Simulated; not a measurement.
# Pd2F3: a trial structure relaxed, part 2 of 3

Aim: relax Pd2F3 from this start, Ga3Ni2 type (P-3m1, No. 164), and see where it ends.

DFT PBE, scalar-relativistic, plane waves, PAW.

**3. Coarse relaxation**

Contents of input.yaml:

```yaml
crystal:
  lattice:
    - [3.8121624734, 0.0, 0.0]
    - [-1.9060812367, 3.3014295453, 0.0]
    - [0.0, 0.0, 4.6028346285]
  atoms:
    - { symbol: Pd, position: [0.3333333333, 0.6666666667, 0.138], spin: 1.22 }
    - { symbol: Pd, position: [0.6666666667, 0.3333333333, 0.862], spin: 1.22 }
    - { symbol: F, position: [0.0, 0.0, 0.0], spin: 0.23 }
    - { symbol: F, position: [0.3333333333, 0.6666666667, 0.625], spin: 0.2 }
    - { symbol: F, position: [0.6666666667, 0.3333333333, 0.375], spin: 0.2 }
basis:
  ecutwfc: 420
kpoints:
  mp_grid: { grid: [6, 6, 4] }
hamiltonian:
  xc: pbe
scf:
  occupations: { method: gaussian, width: 0.1 }
  lower_state_search: "off"
output:
  forces: true
  stress: true
  eigenvalues: true
  populations: true
magnetization:
  spin_polarized: true
relax:
  adjacent_minimum: "off"
  f_tol: 0.04
  max_steps: 70
  cell: { stress_tol: 0.4 }
```

Launch:

```sh
$ dft run input.yaml --threads 1 --pin off --max-ram 2560MiB --backend cpu --events-out ev --progress --plain --runs-dir out
```

The log of the run:

```text
Warning: RAYON_NUM_THREADS=1 ignored (pool sized by the plan → 1); use --threads N
Engine: dft, aarch64-unknown-linux-gnu
Pseudopotentials: kind: paw
Pseudopotential: Pd, paw, valence charge 18, recommended cutoff 420 eV (normal), Pd.paw
Pseudopotential: F, paw, valence charge 7, recommended cutoff 420 eV (normal), F.paw
Functional definition: PBE
  parameter kappa = 0.804
  parameter beta = 0.06672455060314922
  exchange = pbe_x(kappa = kappa, mu = beta*pi^2/3)
  correlation = pbe_c(beta = beta)
Crystal: 5 atoms, lattice volume = 57.929 Å³
Basis set: ecut = 420 eV, 1131 PW (Γ), exchange–correlation on 54×54×64 points (8 copies of the dense FFT grid, shifted against one another)
Bands: 37, of which v1, the nominal top of the filled ones, is band 29 counted from 1 (28 counted from 0)
Symmetry: 12 space group operations
Space group: P-3m1 (ITA 164), of the structure as read, at distance tolerance 3.9e-5 Å
Magnetic group: BNS 164.85 (UNI 1315), of the structure as read, at distance tolerance 3.9e-5 Å
k-points: 24 of 144
Non-local potential: Pd, projectors of the file, l = 0: 2, l = 1: 2, l = 2: 2, l = 3: 1
Non-local potential: F, projectors of the file, l = 0: 2, l = 1: 2, l = 2: 1
PAW form: soft (Blöchl's): semilocal exchange-correlation on the pseudo side does not see the compensation charge
PAW one-centre angular grid: Pd, 590 points (default); XC on 64 Gauss nodes
PAW one-centre angular grid: F, 110 points (default); XC on 64 Gauss nodes
Initial density: superposition of atomic densities (chi_scale 0.1, normalization cell, long waves kept (reshape's long-wave potential 0.23 eV rms))
Starting moments: Σ|m| = 3.07 μB on 5 of 5 sites
Initial wavefunctions: pseudopotential atomic-orbital guess
Functional: x = pbe(κ = 0.804, μ = 0.2195149727645171), c = pbe(β = 0.06672455060314922)
SCF iter   1: F=—  HF=-16368.843175 eV  |F-HF|=—  |Δ(HF+E_count)|=         —  Δρ=1.70e-1 (↑8.74e-2 ↓1.70e-1)  dr2=3.89e1  dr2_m=1.46e0  M=1.821 μB ∫|m|=1.840 μB  β_m=0.30  ethr=3.10e-3  ⟨swp⟩=6.7  Hψ=7581  notcnv=0  defer=4
preconditioner: auto → Kerker (q_TF=auto, 2.721 Å⁻¹)  [metal: Δε(μ)=0.005 eV  Ē_g=14.690 eV  σ=0.100 eV  W_gap=0.03  n_scr=20 (ndim 8)  ℏωp=31.2 eV  f_vac=0.090  D(μ)=6.20/eV (n_scr^D=84)]
spin=Collinear: Kerker preconditioning applied to the charge; magnetization (m = ρ↑ − ρ↓) channel mixes plain (no charge-response kernel on spin).
SCF iter   2: F=—  HF=-16364.319855 eV  |F-HF|=—  |Δ(HF+E_count)|=    4.52e0  Δρ=3.58e-2 (↑2.05e-2 ↓3.58e-2)  dr2=1.24e0  dr2_m=8.63e-2  M=2.624 μB ∫|m|=2.637 μB  β_m=0.30  ethr=3.10e-3  ⟨swp⟩=3.0  Hψ=3697  notcnv=0  defer=77
SCF iter   3: F=—  HF=-16364.306844 eV  |F-HF|=—  |Δ(HF+E_count)|=   1.30e-2  Δρ=2.01e-2 (↑1.24e-2 ↓2.01e-2)  dr2=4.52e-1  dr2_m=5.27e-2  M=2.725 μB ∫|m|=2.741 μB  β_m=0.30  ethr=2.18e-3  ⟨swp⟩=2.0  Hψ=2428  notcnv=0  defer=74
SCF iter   4: F=—  HF=-16364.368994 eV  |F-HF|=—  |Δ(HF+E_count)|=   6.21e-2  Δρ=1.36e-2 (↑9.47e-3 ↓1.36e-2)  dr2=2.22e-1  dr2_m=4.08e-2  M=2.820 μB ∫|m|=2.839 μB  β_m=0.30  ethr=7.94e-4  ⟨swp⟩=2.0  Hψ=2027  notcnv=0  defer=77
SCF iter   5: F=—  HF=-16364.363852 eV  |F-HF|=—  |Δ(HF+E_count)|=   5.14e-3  Δρ=1.06e-2 (↑1.06e-2 ↓8.63e-3)  dr2=2.72e-2  dr2_m=3.98e-2  M=2.933 μB ∫|m|=2.955 μB  β_m=0.30  ethr=3.90e-4  ⟨swp⟩=2.2  Hψ=2852  notcnv=0  defer=74
SCF iter   6: F=—  HF=-16364.378244 eV  |F-HF|=—  |Δ(HF+E_count)|=   1.44e-2  Δρ=8.06e-3 (↑8.06e-3 ↓7.17e-3)  dr2=9.84e-3  dr2_m=2.80e-2  M=2.971 μB ∫|m|=2.996 μB  β_m=0.30  ethr=4.78e-5  ⟨swp⟩=1.2  Hψ=2132  notcnv=0  defer=74
SCF iter   7: F=—  HF=-16364.387390 eV  |F-HF|=—  |Δ(HF+E_count)|=   9.15e-3  Δρ=5.88e-3 (↑5.88e-3 ↓5.61e-3)  dr2=2.97e-3  dr2_m=1.68e-2  M=2.982 μB ∫|m|=3.010 μB  β_m=0.30  ethr=1.73e-5  ⟨swp⟩=2.6  Hψ=3022  notcnv=0  defer=74
SCF iter   8: F=—  HF=-16364.392545 eV  |F-HF|=—  |Δ(HF+E_count)|=   5.15e-3  Δρ=4.51e-3 (↑4.31e-3 ↓4.51e-3)  dr2=1.61e-3  dr2_m=9.97e-3  M=2.990 μB ∫|m|=3.021 μB  β_m=0.30  ethr=5.21e-6  ⟨swp⟩=2.4  Hψ=2777  notcnv=0  defer=74
SCF iter   9: F=—  HF=-16364.395609 eV  |F-HF|=—  |Δ(HF+E_count)|=   3.06e-3  Δρ=3.54e-3 (↑3.19e-3 ↓3.54e-3)  dr2=2.58e-4  dr2_m=5.91e-3  M=2.995 μB ∫|m|=3.028 μB  β_m=0.30  ethr=2.82e-6  ⟨swp⟩=2.4  Hψ=2635  notcnv=0  defer=74
Mixer restart at iter 9: flushing history
spin-set hold released at iteration 9 (site moments contracting): the magnetisation degrees of freedom join the quasi-Newton model from the next iteration; the mixer history was flushed
SCF iter  10: F=—  HF=-16364.397293 eV  |F-HF|=—  |Δ(HF+E_count)|=   1.68e-3  Δρ=2.79e-3 (↑2.35e-3 ↓2.79e-3)  dr2=2.00e-4  dr2_m=3.45e-3  M=2.997 μB ∫|m|=3.032 μB  β_m=0.65  ethr=4.52e-7  ⟨swp⟩=2.2  Hψ=2842  notcnv=0  defer=73
SCF iter  11: F=—  HF=-16364.399784 eV  |F-HF|=—  |Δ(HF+E_count)|=   2.49e-3  Δρ=5.97e-4 (↑3.07e-4 ↓5.97e-4)  dr2=1.69e-4  dr2_m=3.07e-5  M=2.999 μB ∫|m|=3.040 μB  β_m=0.62  ethr=3.51e-7  ⟨swp⟩=2.2  Hψ=3151  notcnv=0  defer=73
SCF iter  12: F=—  HF=-16364.399791 eV  |F-HF|=—  |Δ(HF+E_count)|=   7.43e-6  Δρ=2.86e-4 (↑1.10e-4 ↓2.86e-4)  dr2=3.29e-5  dr2_m=8.88e-6  M=3.000 μB ∫|m|=3.040 μB  β_m=0.81  ethr=2.96e-7  ⟨swp⟩=2.3  Hψ=2644  notcnv=0  defer=73
SCF iter  13: F=—  HF=-16364.399891 eV  |F-HF|=—  |Δ(HF+E_count)|=   9.98e-5  Δρ=6.79e-5 (↑4.27e-5 ↓6.79e-5)  dr2=4.68e-6  dr2_m=5.46e-7  M=3.000 μB ∫|m|=3.040 μB  β_m=0.91  ethr=5.77e-8  ⟨swp⟩=2.0  Hψ=2545  notcnv=0  defer=73
SCF iter  14: F=—  HF=-16364.399902 eV  |F-HF|=—  |Δ(HF+E_count)|=   1.04e-5  Δρ=2.36e-5 (↑1.94e-5 ↓2.36e-5)  dr2=1.30e-6  dr2_m=1.15e-8  M=3.000 μB ∫|m|=3.040 μB  β_m=0.95  ethr=8.22e-9  ⟨swp⟩=2.1  Hψ=2571  notcnv=0  defer=73
SCF iter  15: F=—  HF=-16364.399904 eV  |F-HF|=—  |Δ(HF+E_count)|=   2.22e-6  Δρ=2.70e-5 (↑1.52e-5 ↓2.70e-5)  dr2=8.87e-7  dr2_m=2.82e-8  M=3.000 μB ∫|m|=3.040 μB  β_m=0.88  ethr=2.28e-9  ⟨swp⟩=2.0  Hψ=2586  notcnv=0  defer=73
SCF iter  16: F=—  HF=-16364.399904 eV  |F-HF|=—  |Δ(HF+E_count)|=   4.89e-7  Δρ=7.94e-6 (↑5.29e-6 ↓7.94e-6)  dr2=1.34e-7  dr2_m=2.87e-9  M=3.000 μB ∫|m|=3.040 μB  β_m=0.90  ethr=1.56e-9  ⟨swp⟩=2.0  Hψ=2416  notcnv=0  defer=73
SCF iter  17: F=-16364.399904 eV  HF=-16364.399904 eV  |F-HF|=1.06e-8  |Δ(HF+E_count)|=   8.12e-8  Δρ=2.53e-6 (↑2.53e-6 ↓2.53e-6)  dr2=2.20e-8  dr2_m=7.96e-10  M=3.000 μB ∫|m|=3.040 μB  ethr=1.75e-10  ⟨swp⟩=10.5  Hψ=6933  notcnv=0
SCF 1 converged in 17 iterations: F = -16364.399904 eV  dr2 = 2.20e-8
relax step   1: F+E_penalty+E_count = -16364.39990446 eV  Δ(F+E_penalty+E_count) = +0.000e0 eV  max|allowed force component| = 2.068e0 eV/Å  Δτ_max = 0.0000 Å  P = +23.129 GPa  Ω = 57.929 Å³  (17 SCF iters, dr2 threshold 1.00e-7 eV, accepted)
[... from here on, the SCF cycles and remarks between the steps are left out ...]
relax step   2: F+E_penalty+E_count = -16365.17266735 eV  Δ(F+E_penalty+E_count) = -7.728e-1 eV  max|allowed force component| = 9.084e-1 eV/Å  Δτ_max = 0.0591 Å  P = +4.039 GPa  Ω = 64.265 Å³  energy of the carried Pulay correction = -2.509e-2 eV  (12 SCF iters, dr2 threshold 5.00e-7 eV, accepted)
relax step   3: F+E_penalty+E_count = -16365.29893359 eV  Δ(F+E_penalty+E_count) = -1.263e-1 eV  max|allowed force component| = 5.608e-1 eV/Å  Δτ_max = 0.0504 Å  P = +0.502 GPa  Ω = 65.938 Å³  energy of the carried Pulay correction = -3.129e-2 eV  (10 SCF iters, dr2 threshold 5.00e-7 eV, accepted)
relax step   4: F+E_penalty+E_count = -16365.35132910 eV  Δ(F+E_penalty+E_count) = -5.240e-2 eV  max|allowed force component| = 3.017e-1 eV/Å  Δτ_max = 0.0623 Å  P = -0.116 GPa  Ω = 66.402 Å³  energy of the carried Pulay correction = -3.298e-2 eV  (10 SCF iters, dr2 threshold 5.00e-7 eV, accepted)
relax step   5: F+E_penalty+E_count = -16365.39892114 eV  Δ(F+E_penalty+E_count) = -4.759e-2 eV  max|allowed force component| = 2.716e-1 eV/Å  Δτ_max = 0.1143 Å  P = +1.138 GPa  Ω = 66.015 Å³  energy of the carried Pulay correction = -3.157e-2 eV  (12 SCF iters, dr2 threshold 5.00e-7 eV, accepted)
relax step   6: F+E_penalty+E_count = -16365.47054207 eV  Δ(F+E_penalty+E_count) = -7.162e-2 eV  max|allowed force component| = 9.648e-2 eV/Å  Δτ_max = 0.0172 Å  P = +0.253 GPa  Ω = 66.209 Å³  energy of the carried Pulay correction = -3.228e-2 eV  (9 SCF iters, dr2 threshold 5.00e-7 eV, accepted)
relax step   7: F+E_penalty+E_count = -16365.51255057 eV  Δ(F+E_penalty+E_count) = -4.201e-2 eV  max|allowed force component| = 7.209e-2 eV/Å  Δτ_max = 0.0214 Å  P = -0.106 GPa  Ω = 66.004 Å³  energy of the carried Pulay correction = -3.153e-2 eV  (9 SCF iters, dr2 threshold 5.00e-7 eV, accepted)
relax step   8: F+E_penalty+E_count = -16365.52241029 eV  Δ(F+E_penalty+E_count) = -9.860e-3 eV  max|allowed force component| = 5.090e-2 eV/Å  Δτ_max = 0.0078 Å  P = -0.116 GPa  Ω = 65.652 Å³  energy of the carried Pulay correction = -3.024e-2 eV  (8 SCF iters, dr2 threshold 5.00e-7 eV, accepted)
relax step   9: F+E_penalty+E_count = -16365.52348557 eV  Δ(F+E_penalty+E_count) = -1.075e-3 eV  max|allowed force component| = 2.632e-2 eV/Å  Δτ_max = 0.0082 Å  P = -0.041 GPa  Ω = 65.728 Å³  energy of the carried Pulay correction = -3.052e-2 eV  (7 SCF iters, dr2 threshold 5.00e-7 eV, accepted)
relax step  10: F+E_penalty+E_count = -16365.67062109 eV  Δ(F+E_penalty+E_count) = -1.471e-1 eV  max|allowed force component| = 2.624e-2 eV/Å  Δτ_max = 0.0000 Å  P = +3.171 GPa  Ω = 65.728 Å³  stress off target by 6.96e0 GPa  SCF on the basis re-selected at this cell (its energy is not comparable with the rows above)  (9 SCF iters)
relax step  11: F+E_penalty+E_count = -16365.76445430 eV  Δ(F+E_penalty+E_count) = -9.383e-2 eV  max|allowed force component| = 1.757e-2 eV/Å  Δτ_max = 0.0175 Å  P = +0.725 GPa  Ω = 67.832 Å³  energy of the carried Pulay correction = -9.241e-3 eV  (9 SCF iters, dr2 threshold 5.00e-7 eV, accepted)
relax step  12: F+E_penalty+E_count = -16365.82997060 eV  Δ(F+E_penalty+E_count) = -6.552e-2 eV  max|allowed force component| = 1.257e-1 eV/Å  Δτ_max = 0.0047 Å  P = +2.544 GPa  Ω = 67.179 Å³  energy of the carried Pulay correction = -6.374e-3 eV  (8 SCF iters, dr2 threshold 5.00e-7 eV, accepted)
relax step  13: F+E_penalty+E_count = -16365.82823450 eV  Δ(F+E_penalty+E_count) = +1.736e-3 eV  max|allowed force component| = 1.520e-1 eV/Å  Δτ_max = 0.0366 Å  P = -1.348 GPa  Ω = 69.384 Å³  energy of the carried Pulay correction = -1.805e-2 eV  (9 SCF iters, dr2 threshold 5.00e-7 eV, accepted)
relax step  14: F+E_penalty+E_count = -16365.84250148 eV  Δ(F+E_penalty+E_count) = -1.427e-2 eV  max|allowed force component| = 1.760e-2 eV/Å  Δτ_max = 0.0218 Å  P = +0.008 GPa  Ω = 68.762 Å³  energy of the carried Pulay correction = -1.441e-2 eV  (9 SCF iters, dr2 threshold 5.00e-7 eV, accepted)
relax step  15: F+E_penalty+E_count = -16365.91339276 eV  Δ(F+E_penalty+E_count) = -7.089e-2 eV  max|allowed force component| = 1.898e-2 eV/Å  Δτ_max = 0.0000 Å  P = +1.188 GPa  Ω = 68.762 Å³  stress off target by 3.67e0 GPa  SCF on the basis re-selected at this cell (its energy is not comparable with the rows above)  (9 SCF iters)
relax step  16: F+E_penalty+E_count = -16365.95194173 eV  Δ(F+E_penalty+E_count) = -3.855e-2 eV  max|allowed force component| = 2.950e-2 eV/Å  Δτ_max = 0.0007 Å  P = +1.488 GPa  Ω = 69.350 Å³  energy of the carried Pulay correction = -2.638e-3 eV  (6 SCF iters, dr2 threshold 5.00e-7 eV, accepted)
relax step  17: F+E_penalty+E_count = -16365.96102792 eV  Δ(F+E_penalty+E_count) = -9.086e-3 eV  max|allowed force component| = 2.546e-2 eV/Å  Δτ_max = 0.0041 Å  P = -0.269 GPa  Ω = 71.410 Å³  energy of the carried Pulay correction = -1.217e-2 eV  (8 SCF iters, dr2 threshold 5.00e-7 eV, accepted)
relax step  18: F+E_penalty+E_count = -16365.99174272 eV  Δ(F+E_penalty+E_count) = -3.071e-2 eV  max|allowed force component| = 2.741e-2 eV/Å  Δτ_max = 0.0000 Å  P = +0.169 GPa  Ω = 71.410 Å³  stress off target by 1.25e0 GPa  SCF on the basis re-selected at this cell (its energy is not comparable with the rows above)  (7 SCF iters)
relax step  19: F+E_penalty+E_count = -16366.00092829 eV  Δ(F+E_penalty+E_count) = -9.186e-3 eV  max|allowed force component| = 1.923e-2 eV/Å  Δτ_max = 0.0125 Å  P = +0.442 GPa  Ω = 72.157 Å³  energy of the carried Pulay correction = -2.995e-3 eV  (8 SCF iters, dr2 threshold 5.00e-7 eV, accepted)
relax step  20: F+E_penalty+E_count = -16366.00007898 eV  Δ(F+E_penalty+E_count) = +8.493e-4 eV  max|allowed force component| = 2.465e-3 eV/Å  Δτ_max = 0.0050 Å  P = +0.075 GPa  Ω = 72.980 Å³  energy of the carried Pulay correction = -6.449e-3 eV  (6 SCF iters, dr2 threshold 5.00e-7 eV, accepted)
relax step  21: F+E_penalty+E_count = -16366.01157901 eV  Δ(F+E_penalty+E_count) = -1.150e-2 eV  max|allowed force component| = 3.640e-3 eV/Å  Δτ_max = 0.0000 Å  P = +0.224 GPa  Ω = 72.980 Å³  stress off target by 6.11e-1 GPa  SCF on the basis re-selected at this cell (its energy is not comparable with the rows above)  (7 SCF iters)
relax step  22: F+E_penalty+E_count = -16366.01054152 eV  Δ(F+E_penalty+E_count) = +1.037e-3 eV  max|allowed force component| = 1.585e-2 eV/Å  Δτ_max = 0.0173 Å  P = -0.041 GPa  Ω = 74.097 Å³  energy of the carried Pulay correction = -3.988e-3 eV  (8 SCF iters, dr2 threshold 5.00e-7 eV, accepted)
relax step  23: F+E_penalty+E_count = -16366.01545820 eV  Δ(F+E_penalty+E_count) = -4.917e-3 eV  max|allowed force component| = 1.604e-2 eV/Å  Δτ_max = 0.0000 Å  P = +0.084 GPa  Ω = 74.097 Å³  stress off target by 3.24e-1 GPa  SCF on the basis re-selected at this cell (its energy is not comparable with the rows above)  (7 SCF iters)
basis re-selected at this cell: Δ(F+E_penalty+E_count) = -4.917e-3 eV, ΔP = +0.125 GPa vs the last step (what re-selecting the basis moved, of the pressure what is left beyond the Pulay correction that the steps carried, after the strain that the cell walked since its last selection, with what the two solves' SCF thresholds leave and, on support functions, any second-order correction that the steps lacked; it is no measure of the basis error at this ecutwfc). The dense FFT grid was sized anew with the basis: this SCF ran on 24×24×45 points, the steps before it on 25×25×45, so part of this shift can come from that change (see relax.cell in the input reference). This SCF's stress stands 3.24e-1 GPa from its target on what of the cell is left free (relax.cell.stress_tol is 4.00e-1 GPa) and its largest allowed force component is 1.60e-2 eV/Å (relax.f_tol is 4.00e-2 eV/Å): within both
SCF converged after 7 iterations
Magnetization: 3.0000 μB (30.0000 up, 27.0000 down)
Absolute magnetization: 3.0433 μB (∫|ρ↑−ρ↓|, with the PAW one-centre terms)
Spin contamination: 0.0035 ħ² per cell (⟨S²⟩ above its minimum at these occupations)
Per-site moments (μB) at R_I (Å): [(1.0807182706884249, 0.9196858331331192), (1.080718270688425, 0.9196858331331192), (0.1785921935351852, 1.0136723608008054), (0.2037109033753932, 0.9196858331331192), (0.20371090337539324, 0.9196858331331192)]
Free energy (F): -16366.015458 eV
Harris-Foulkes:  -16366.015458 eV  (|F-HF|=5.33e-10)
Internal energy: -16365.997676 eV  (E = F + TS)
E sigma→0 (E₀):  -16366.006567 eV
Entropy (-TS):   -0.017782 eV (-3.556 meV/atom)
Fermi energy:    8.037087 eV
--- Per-component energies (eV) ---
  E_band       = -718.414757
  E_kinetic    = 1634.590020
  E_local      = -7040.912587  (includes V_loc(G=0)·N_el)
  E_nonlocal   = 664.629049
  E_hartree    = 2800.006324
  E_xc         = -568.266456
  E_vxc        = -718.413248  (∫ρ·V_xc dr)
  E_paw        = -8103.928369  (= ΣΔE_a)
  E_vpaw       = -858.328541  (= ΣTr[D̂ρ^β])
  E_aug_tail   = 0.006663  (compensation charges beyond the density's cutoff)
  E_ewald      = -5752.122321
  E_smearing   = -0.017782  (= −TS)
  E_closure    = -0.000000  (closes the sum)
  Σ components = -16366.015458   (vs F -16366.015458, Δ=0.00e0)
--- Forces (eV/Å), atoms counted from 1 ---
  atom   1  Pd     0.00000000     0.00000000    -0.01322603
  atom   2  Pd     0.00000000    -0.00000000     0.01322603
  atom   3  F      0.00000000     0.00000000     0.00000000
  atom   4  F      0.00000000     0.00000000    -0.01603989
  atom   5  F     -0.00000000    -0.00000000     0.01603989
  max |Σ_I F_I| component: 3.47e-18 eV/Å
--- Stress (GPa, compression-positive) ---
       -0.035686      -0.000000      -0.000000
       -0.000000      -0.035686       0.000000
       -0.000000       0.000000       0.323976
  P = ⅓ Tr σ = 0.0842 GPa (0.842 kbar)
--- Band table (eV; the first three rows and the last of 48) ---
  k-point 0 ↑: bands = ["-76.1465", "-76.1452", "-42.0243", "-42.0243", "-42.0207", "-42.0207", "-41.6956", "-41.6771", "-15.4391", "-14.9340", "-14.9137", "1.9313", "1.9313", "2.1530", "2.4610", "2.4610", "2.9604", "3.6126", "3.6126", "4.3157", "5.9128", "5.9128", "6.4707", "6.4707", "6.5278", "6.9361", "7.2373", "7.2373", "7.7616", "7.7616", "8.7794", "12.7972", "13.4012", "20.8545", "20.8545", "21.7060", "22.1521"]
[... 3 lines left out ...]
--- Relaxed structure (18 steps of the walk, 18 accepted, 5 SCFs on fresh bases) ---
  F+E_penalty+E_count = -16366.01545820 eV   max|allowed force component| = 1.604e-2 eV/Å   (the final SCF, on the basis selected at the relaxed cell)
  cell:  # Å, volume = 74.0972 Å³
    - [3.588532139857819, -4.743719057828039e-33, 1.8806635532686208e-16]
    - [-1.7942660699289095, 3.107759995413804, -9.403317766343104e-17]
    - [2.2707278055349893e-16, 4.200242417022959e-34, 6.64412054040566]
  atoms:
    - { symbol: Pd, position: [0.3333333333333333, 0.6666666666666666, 0.19889026998603093] }
    - { symbol: Pd, position: [0.6666666666666667, 0.3333333333333333, 0.8011097300139692] }
    - { symbol: F, position: [1.966050686536045e-34, -8.884123592179084e-35, -1.884407779106033e-20] }
    - { symbol: F, position: [0.3333333333333333, 0.6666666666666666, 0.6771489582743583] }
    - { symbol: F, position: [0.6666666666666666, 0.3333333333333333, 0.3228510417256417] }
--- Löwdin populations: 5 sites ---
  site symbol       q [e]    m [muB]
     0     Pd     16.7590     1.1665
     1     Pd     16.7590     1.1665
     2      F      7.7129     0.1822
     3      F      7.6734     0.2294
     4      F      7.6734     0.2294
  spilling = 0.007410 (of n_electrons = 57.000000)
```

Run time: 3.1 min. Hardware: 1 thread of Arm Neoverse V1, shared host; peak memory 0.39 GiB.

Step by step:

```csv
step,E - E(step 1) (eV/cell),largest force component (eV/Å),pressure (GPa),volume (Å³)
1,0.0000,2.0676,23.13,57.93
2,-0.7728,0.9084,4.04,64.26
3,-0.8990,0.5608,0.50,65.94
4,-0.9514,0.3017,-0.12,66.40
5,-0.9990,0.2716,1.14,66.01
6,-1.0706,0.0965,0.25,66.21
7,-1.1126,0.0721,-0.11,66.00
8,-1.1225,0.0509,-0.12,65.65
9,-1.1236,0.0263,-0.04,65.73
10,-1.2707,0.0262,3.17,65.73
11,-1.3646,0.0176,0.72,67.83
12,-1.4301,0.1257,2.54,67.18
13,-1.4283,0.1520,-1.35,69.38
14,-1.4426,0.0176,0.01,68.76
15,-1.5135,0.0190,1.19,68.76
16,-1.5520,0.0295,1.49,69.35
17,-1.5611,0.0255,-0.27,71.41
18,-1.5918,0.0274,0.17,71.41
19,-1.6010,0.0192,0.44,72.16
20,-1.6002,0.0025,0.08,72.98
21,-1.6117,0.0036,0.22,72.98
22,-1.6106,0.0159,-0.04,74.10
23,-1.6156,0.0160,0.08,74.10
```

Step 1 is the start. Steps 10, 15, 18, 21, 23 each repeat the geometry before them on a plane-wave basis chosen anew, so the energy can jump there without any move. The walk judges its steps with a correction for the finite basis (Pulay term) that this column leaves out, so accepted steps can climb here and lower ones be refused.

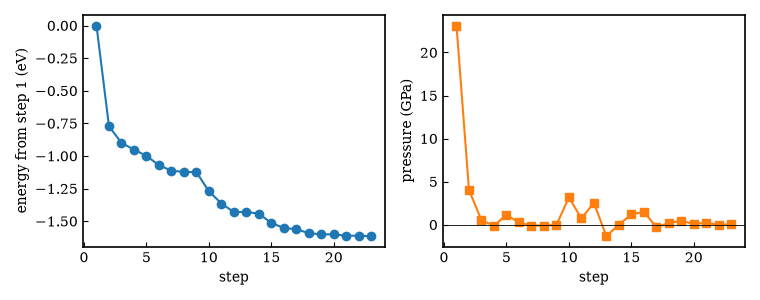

Energy and pressure along the relaxation.

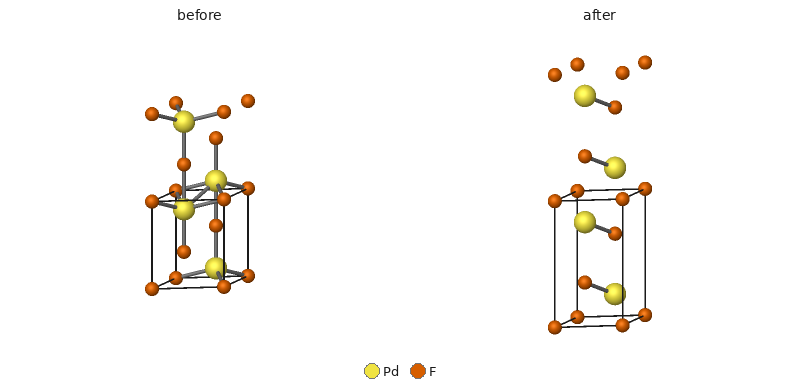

Before and after, at one scale.

|  | before | after | change |
| --- | --- | --- | --- |
| a (Å) | 3.812 | 3.589 | -5.9 % |
| b (Å) | 3.812 | 3.589 | -5.9 % |
| c (Å) | 4.603 | 6.644 | +44.3 % |
| volume (Å³/atom) | 11.59 | 14.82 | +27.9 % |
| shortest distance (Å) | 2.242 | 2.230 | -0.5 % |
| space group (0.01 Å) | P-3m1 | P-3m1 | same |

The end holds layers, chains or molecules that no bond joins, and this functional has no dispersion term, so the space between them comes out too large.

The run keeps the 12 symmetry operations of the start, so it could not have lowered the symmetry.

By site:

| atom | moment in the atom's sphere (μB) | Löwdin electrons |
| --- | --- | --- |
| Pd1 | 1.08 | 16.76 |
| Pd2 | 1.08 | 16.76 |
| F3 | 0.18 | 7.71 |
| F4 | 0.20 | 7.67 |
| F5 | 0.20 | 7.67 |

The Löwdin counts miss 0.42 of the 57 electrons, which the atomic orbitals do not span, so they are no charges.

(Continued in part 3 of 3.)
